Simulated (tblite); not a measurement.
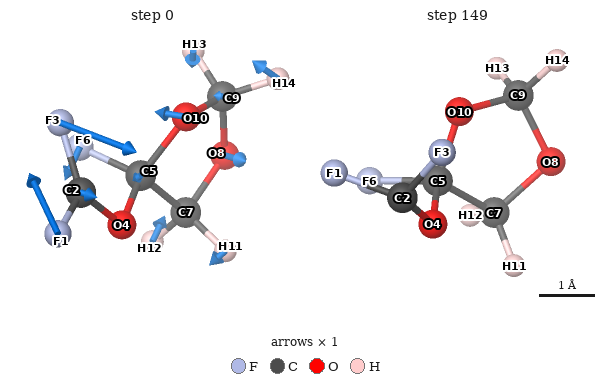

The structure of C4H4F3O3 (multiplicity 2) before (left) and after (right) a relaxation, at one scale. The blue arrows give the displacements, at their true length.

Style: ball-and-stick. Shown from a free direction.

Level of theory: GFN2-xTB geometry optimisation, gas phase (tblite). 

Describe what moved and what it gained.

The energy falls by 0.754 eV in 149 geometry steps. The largest move after the best rigid fit is that of F3, 1.80 Å. By element the largest moves are F 1.80 Å, O 0.80 Å, H 0.68 Å, C 0.35 Å. Some distances before and after: C5–O10 1.424 → 1.361 Å, C2–O4 1.368 → 1.321 Å, C5–C7 1.509 → 1.543 Å, O8–C9 1.424 → 1.391 Å. Among the angles between lasting bonds that change: F1–C2–F3 118.8° → 109.2°, C2–O4–C5 112.1° → 120.2°, F3–C2–O4 122.6° → 117.5°. Among other motions, torsion angles change about C7–O8 by about 50°, C5–C7 by about 50°, O8–C9 by about 30°.

Time and hardware: the GFN2-xTB geometry optimisation behind this (14 atoms in its input) needed 3.5 s (wall time) on one thread of AMD EPYC, with a peak memory of 0.18 GiB. The host was shared with other jobs.
